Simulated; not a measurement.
Run report: AlHCl$_{2}$F, nudged elastic band

System: AlHCl$_{2}$F, multiplicity 2.
Method: UKS PBE-D4/def2-SVP.

It belongs to a series of runs on one base structure; here: band between the two ends. Figures and captions count atoms from 1; the log counts them from 0 in places.

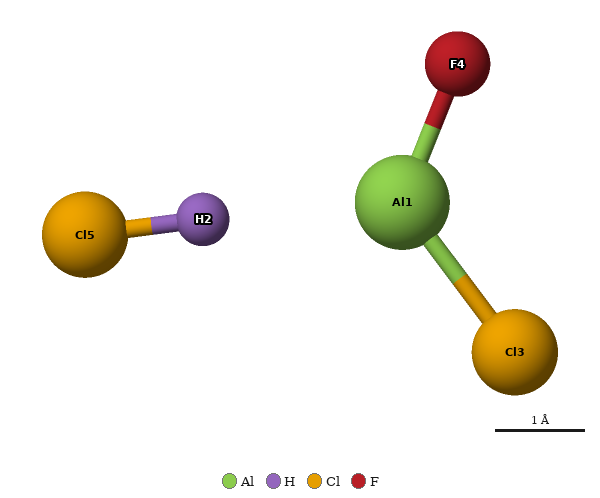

The input geometry (ball-and-stick view, seen on its broad side; atoms are numbered from 1 in the order of the input). Sticks mark near contacts. Bond lengths as drawn: Al–Cl 2.11 Å, Al–F 1.68 Å and Cl–H 1.34 Å.

### Summary

| quantity | value |
| --- | --- |
| outcome | converged |
| highest image above the start | 0.000 eV |
| highest image above the end | 0.002 eV |
| hardware | 2 threads of Arm Neoverse V1, 24 GiB of memory available, shared host |
| wall time | 1.7 min (CPU time 3.2 min) |
| peak memory | 0.15 GiB |

### Remarks

Whether the highest image is a saddle point, and of what order, was not checked.

### The input
```yaml
crystal:
  periodic: [false, false, false]
  atoms:
    - { symbol: Al, position_ang: [0.051249, 0.0, -0.132015] }
    - { symbol: H, position_ang: [-0.026334, 0.0, 2.126906] }
    - { symbol: Cl, position_ang: [1.876929, 0.0, -1.194846] }
    - { symbol: F, position_ang: [-1.420222, 0.0, -0.934736] }
    - { symbol: Cl, position_ang: [-0.01392, 0.0, 3.464691] }
magnetization:
  spin_polarized: true
  initial_magnetization: 1
basis:
  gaussian: { orbitals: def2-SVP }
hamiltonian:
  xc: pbe
  dispersion: d4
neb:
  order_check: false
  images: 5
  f_tol: 0.05
  max_iterations: 60
  final_atoms:
    - { symbol: Al, position_ang: [-0.06011059, 0.0, -0.13461976] }
    - { symbol: H, position_ang: [-0.20203049, 0.0, 2.14931601] }
    - { symbol: Cl, position_ang: [1.87734581, 0.0, -0.97185] }
    - { symbol: F, position_ang: [-1.42703535, 0.0, -1.10710348] }
    - { symbol: Cl, position_ang: [0.27953262, 0.0, 3.39425723] }
  initial_path:
    images:
      - { positions_ang: [[0.051249, 0.0, -0.132015], [-0.026334, 0.0, 2.126906], [1.876929, 0.0, -1.194846], [-1.420222, 0.0, -0.934736], [-0.01392, 0.0, 3.464691]] }
      - { positions_ang: [[0.03467591, 0.0, -0.088081], [-0.0184313, 0.0, 2.02119807], [1.89638087, 0.0, -1.16682272], [-1.43349011, 0.0, -0.90601429], [-0.01143337, 0.0, 3.46971994]] }
      - { positions_ang: [[0.01810283, 0.0, -0.044147], [-0.0105286, 0.0, 1.91549015], [1.91583274, 0.0, -1.13879944], [-1.44675823, 0.0, -0.87729259], [-0.00894674, 0.0, 3.47474888]] }
      - { positions_ang: [[0.00152974, 0.0, -0.00021301], [-0.0026259, 0.0, 1.80978222], [1.93528461, 0.0, -1.11077616], [-1.46002634, 0.0, -0.84857088], [-0.00646011, 0.0, 3.47977782]] }
      - { positions_ang: [[-0.01901704, 0.0, -0.04501526], [-0.0690941, 0.0, 1.92296015], [1.91597168, 0.0, -1.06446744], [-1.44902934, 0.0, -0.93474841], [0.0888708, 0.0, 3.45127096]] }
      - { positions_ang: [[-0.03956382, 0.0, -0.08981751], [-0.13556229, 0.0, 2.03613808], [1.89665874, 0.0, -1.01815872], [-1.43803235, 0.0, -1.02092595], [0.18420171, 0.0, 3.4227641]] }
      - { positions_ang: [[-0.06011059, 0.0, -0.13461976], [-0.20203049, 0.0, 2.14931601], [1.87734581, 0.0, -0.97185], [-1.42703535, 0.0, -1.10710348], [0.27953262, 0.0, 3.39425723]] }
```

Command:
```bash
dft run input.yaml --threads 2 --pin off --max-ram 3072MiB --backend cpu --events-out ev --progress --plain --runs-dir out
```

### What the program printed
```
Engine: dft, aarch64-unknown-linux-gnu
Functional definition: PBE
  parameter kappa = 0.804
  parameter beta = 0.06672455060314922
  exchange = pbe_x(kappa = kappa, mu = beta*pi^2/3)
  correlation = pbe_c(beta = beta)
789 factors; their error is unknown
mean field evaluation 1: about -34346.4710 eV, gradient 2.8e1 eV
mean field evaluation 2: about -34312.2527 eV, gradient 1.0e2 eV
mean field evaluation 4: about -34349.1532 eV, gradient 6.1e0 eV
mean field evaluation 8: about -34349.2973 eV, gradient 4.7e-2 eV
mean field evaluation 16: about -34349.2973 eV, gradient 1.8e-5 eV
mean field -34349.29727415 eV, -1262.3133920351 hartree, gradient 1.8e-5 eV, S^2 0.751600; 0 other end points of the search recorded, 0 dependent functions left out
the calculation of the forces begins
reference -34349.29731167 eV, -1262.3133934140 hartree; 29, 28 occupied and 44, 45 virtual orbitals, 789 factors
789 factors; their error is unknown
mean field evaluation 32: about -34349.2968 eV, gradient 2.1e-5 eV
mean field -34349.29677746 eV, -1262.3133737821 hartree, gradient 2.1e-5 eV, S^2 0.751605; 0 other end points of the search recorded, 0 dependent functions left out
[... from here on the field's lines of each further geometry are left out, up to the last ...]
NEB iter   1: max|band force component| = 1.550e0 eV/Å  barrier→ = 0.4215 eV  barrier← = 0.4239 eV  Δτ_max = 0.1733 Å  (505 SCF iters)
NEB iter   2: max|band force component| = 1.637e0 eV/Å  barrier→ = 0.1965 eV  barrier← = 0.1988 eV  Δτ_max = 0.0869 Å  (152 SCF iters)
NEB iter   3: max|band force component| = 1.034e0 eV/Å  barrier→ = 0.1185 eV  barrier← = 0.1209 eV  Δτ_max = 0.0872 Å  (151 SCF iters)
NEB iter   4: max|band force component| = 6.009e-1 eV/Å  barrier→ = 0.0591 eV  barrier← = 0.0615 eV  Δτ_max = 0.0817 Å  (150 SCF iters)
NEB iter   5: max|band force component| = 2.727e-1 eV/Å  barrier→ = 0.0231 eV  barrier← = 0.0255 eV  CI = image 3  Δτ_max = 0.0529 Å  (146 SCF iters)
NEB iter   6: max|band force component| = 2.989e-1 eV/Å  barrier→ = 0.0138 eV  barrier← = 0.0162 eV  CI = image 3  Δτ_max = 0.1229 Å  (138 SCF iters)
NEB iter   7: max|band force component| = 2.932e-1 eV/Å  barrier→ = 0.0059 eV  barrier← = 0.0083 eV  CI = image 3  Δτ_max = 0.0488 Å  (145 SCF iters)
NEB iter   8: max|band force component| = 2.107e-1 eV/Å  barrier→ = -0.0003 eV  barrier← = 0.0020 eV  CI = image 1  Δτ_max = 0.0580 Å  (135 SCF iters)
NEB iter   9: max|band force component| = 2.232e-1 eV/Å  barrier→ = 0.0010 eV  barrier← = 0.0033 eV  CI = image 3  Δτ_max = 0.1061 Å  (136 SCF iters)
NEB iter  10: max|band force component| = 1.545e-1 eV/Å  barrier→ = -0.0004 eV  barrier← = 0.0020 eV  CI = image 1  Δτ_max = 0.1069 Å  (135 SCF iters)
the calculation of the forces begins
reference -34349.29728275 eV, -1262.3133923513 hartree; 29, 28 occupied and 44, 45 virtual orbitals, 789 factors
789 factors; their error is unknown
mean field evaluation 640: about -34349.2972 eV, gradient 6.8e-5 eV
mean field -34349.29723499 eV, -1262.3133905961 hartree, gradient 5.8e-5 eV, S^2 0.751596; 1 other end points of the search recorded, 0 dependent functions left out
the calculation of the forces begins
reference -34349.29727244 eV, -1262.3133919724 hartree; 29, 28 occupied and 44, 45 virtual orbitals, 789 factors
NEB iter  11: max|band force component| = 1.018e-2 eV/Å  barrier→ = -0.0001 eV  barrier← = 0.0022 eV  CI = image 1  Δτ_max = 0.0000 Å  (289 SCF iters)
```

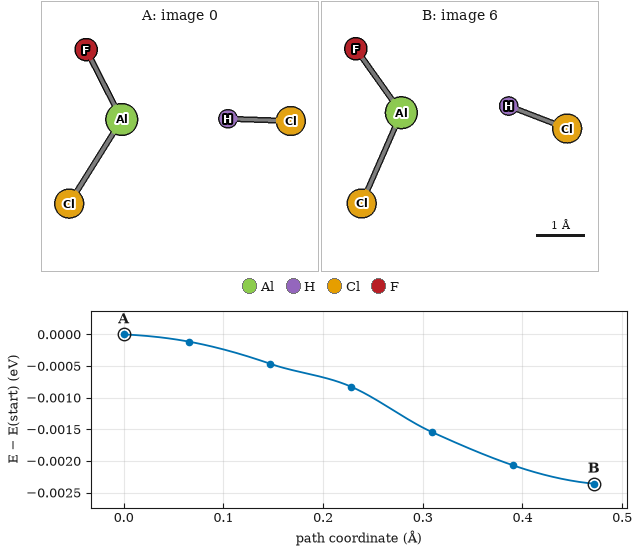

Images of the last band (counted from 0; ball-and-stick, seen on its broad side) above the energy along the path; the line is a cubic interpolation that uses the forces. No image lies above both ends; the end is 0.002 eV below the start. The path is 0.47 Å long. The band converged in 11 iterations.

```
Total energy: -34349.40166035 eV, -1262.3172281570 hartree
Atom 0 at     0.036602     0.000000    -0.133852 Å, force     0.006753     0.000000     0.003504 eV/Å
Atom 1 at    -0.053833    -0.000000     2.129560 Å, force    -0.000387    -0.000000     0.008812 eV/Å
Atom 2 at     1.877587     0.000000    -1.167955 Å, force    -0.000391    -0.000000     0.001600 eV/Å
Atom 3 at    -1.421225     0.000000    -0.962123 Å, force    -0.007169    -0.000000    -0.005172 eV/Å
Atom 4 at     0.028570     0.000000     3.464370 Å, force     0.001193     0.000000    -0.008745 eV/Å
Dipole moment:     0.057466    -0.000000    -0.105599 e Å
this run last wrote the band of iteration 11 to [file]
```

### The last band as extended XYZ (Å, eV, eV/Å)
```
5
Properties=species:S:1:pos:R:3:forces:R:3 image=0 energy=-34349.40151
Al    0.0512    0.0000   -0.1320    0.0278   0.0000   0.0049
H    -0.0263    0.0000    2.1269    0.0009   0.0000   0.0110
Cl    1.8769    0.0000   -1.1948   -0.0137   0.0000   0.0049
F    -1.4202    0.0000   -0.9347   -0.0145   0.0000  -0.0123
Cl   -0.0139    0.0000    3.4647   -0.0004   0.0000  -0.0085
5
Properties=species:S:1:pos:R:3:forces:R:3 image=1 energy=-34349.40162
Al    0.0366    0.0000   -0.1339    0.0068   0.0000   0.0035
H    -0.0538    0.0000    2.1296   -0.0004   0.0000   0.0088
Cl    1.8776    0.0000   -1.1680   -0.0004   0.0000   0.0016
F    -1.4212    0.0000   -0.9621   -0.0072   0.0000  -0.0052
Cl    0.0286    0.0000    3.4644    0.0012   0.0000  -0.0087
5
Properties=species:S:1:pos:R:3:forces:R:3 image=2 energy=-34349.40197
Al    0.0180    0.0000   -0.1351   -0.0001   0.0000   0.0046
H    -0.0880    0.0000    2.1325   -0.0015   0.0000  -0.0005
Cl    1.8782    0.0000   -1.1335    0.0046   0.0000   0.0012
F    -1.4235    0.0000   -0.9919   -0.0064   0.0000  -0.0053
Cl    0.0830    0.0000    3.4580    0.0035   0.0000  -0.0001
5
Properties=species:S:1:pos:R:3:forces:R:3 image=3 energy=-34349.40233
Al    0.0011    0.0000   -0.1290   -0.0094   0.0000  -0.0030
H    -0.1197    0.0000    2.1216    0.0006   0.0000   0.0098
Cl    1.8807    0.0000   -1.0901   -0.0020   0.0000  -0.0002
F    -1.4273    0.0000   -1.0083    0.0072   0.0000  -0.0079
Cl    0.1330    0.0000    3.4358    0.0036   0.0000   0.0013
5
Properties=species:S:1:pos:R:3:forces:R:3 image=4 energy=-34349.40305
Al   -0.0200    0.0000   -0.1342    0.0028   0.0000  -0.0004
H    -0.1471    0.0000    2.1369   -0.0031   0.0000   0.0003
Cl    1.8799    0.0000   -1.0553   -0.0013   0.0000   0.0044
F    -1.4254    0.0000   -1.0496   -0.0032   0.0000  -0.0042
Cl    0.1802    0.0000    3.4322    0.0048   0.0000   0.0000
5
Properties=species:S:1:pos:R:3:forces:R:3 image=5 energy=-34349.40358
Al   -0.0399    0.0000   -0.1343   -0.0006   0.0000   0.0004
H    -0.1759    0.0000    2.1430   -0.0018   0.0000   0.0009
Cl    1.8793    0.0000   -1.0142   -0.0002   0.0000   0.0027
F    -1.4255    0.0000   -1.0799   -0.0006   0.0000  -0.0025
Cl    0.2298    0.0000    3.4154    0.0032   0.0000  -0.0016
5
Properties=species:S:1:pos:R:3:forces:R:3 image=6 energy=-34349.40387
Al   -0.0601    0.0000   -0.1346   -0.0070   0.0000   0.0136
H    -0.2020    0.0000    2.1493    0.0004   0.0000   0.0001
Cl    1.8773    0.0000   -0.9718    0.0072   0.0000  -0.0058
F    -1.4270    0.0000   -1.1071   -0.0014   0.0000  -0.0076
Cl    0.2795    0.0000    3.3943    0.0008   0.0000  -0.0003
```
